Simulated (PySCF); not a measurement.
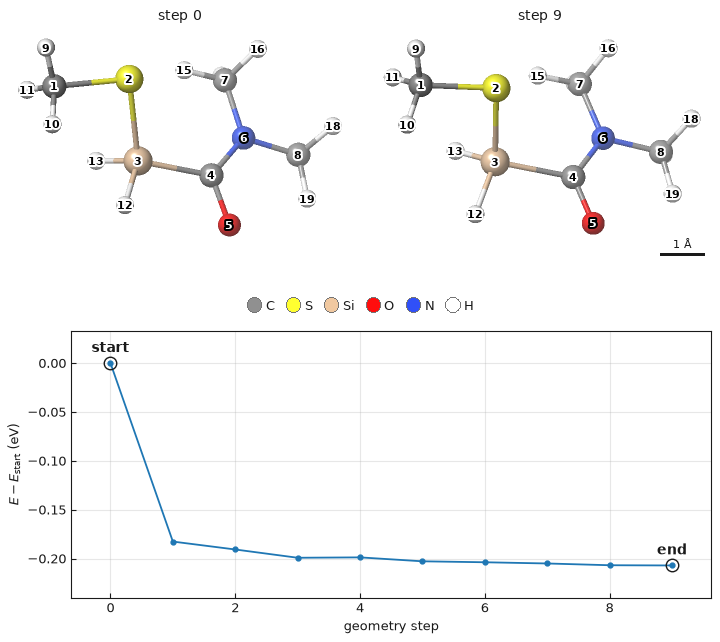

First and last geometry of a relaxation of C₄H₁₁NOSSi, with the history of the run. Style: ball-and-stick. Shown at a tilt.

The start comes from GFN2-xTB. Its atoms were then displaced at random by about 0.01 Å.

All numbers below come from PBE0-D3(BJ)/def2-SVP geometry optimisation, gas phase in PySCF 2.14.0, density-fitted response routines. 

Question: Read the history and describe the run.

Answer: It converged. The largest move after the best rigid fit is that of an H atom, 0.47 Å. By element the largest moves are H 0.47 Å, S 0.33 Å, O 0.19 Å, C 0.19 Å, Si 0.12 Å, N 0.01 Å. Some distances before and after: C–Si 1.860 → 1.931 Å, H–Si 1.454 → 1.500 Å, C–H 1.062 → 1.099 Å, C–S 1.845 → 1.822 Å. Among the angles between lasting bonds that change: S–Si–C 114.4° → 108.2°, S–Si–H 106.3° → 111.2°, Si–C–N 125.6° → 121.1°. Over 9 geometry steps the energy falls by 0.207 eV.

Time and hardware: the PBE0-D3(BJ)/def2-SVP geometry optimisation behind this (19 atoms in its input) took 1.8 min of wall time on one thread of Intel Xeon 6975P-C, with a peak memory of 0.74 GiB. The host was shared, so the time is rough.
